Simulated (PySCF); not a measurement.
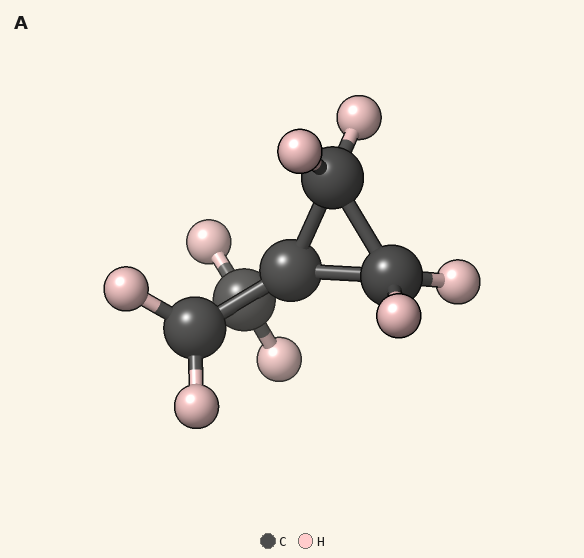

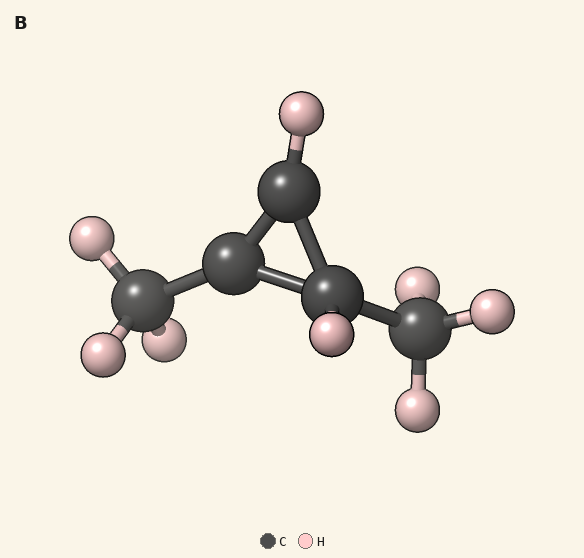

2 stationary structures of one formula. Geometries: GFN2-xTB. Electronic energies: B3LYP/def2-SVPD (PySCF 2.14.0), without zero-point energy. No frequency run is at hand to confirm each as a minimum.

### Are they conformers, stereoisomers or constitutional isomers?

They are constitutional isomers of C5H8: A `C1CC12CC2`, B `CC1=C[C@@H]1C`.

### Which structure is the most stable?

A is lowest; B lies 8.2 kcal/mol above it.

Time and hardware: of two timed runs behind this (TDDFT B3LYP/def2-SVPD; inputs of 13 atoms), the shorter took 15 s of wall time and the longer 24 s, on one thread (processor not recorded).
